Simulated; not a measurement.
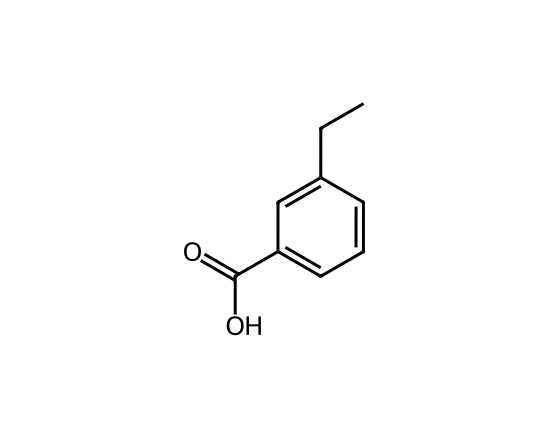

Simulated data, not a measurement (program: the program).

A structural formula.

Question: Transcribe the drawing into SMILES.

Answer: CCc1cccc(C(=O)O)c1

Question: Give the formula, hydrogens included.

Answer: C9H10O2.

Question: An optimisation with PBE-D4/def2-SVP gave a structure of which point group?

Answer: C1. Other conformers may differ.

The run behind this (21 atoms in its input) needed 20 s of wall time on one NVIDIA H100 GPU, with 4 threads of AMD EPYC 7R13. The host and GPU were shared, and the program was a development build.
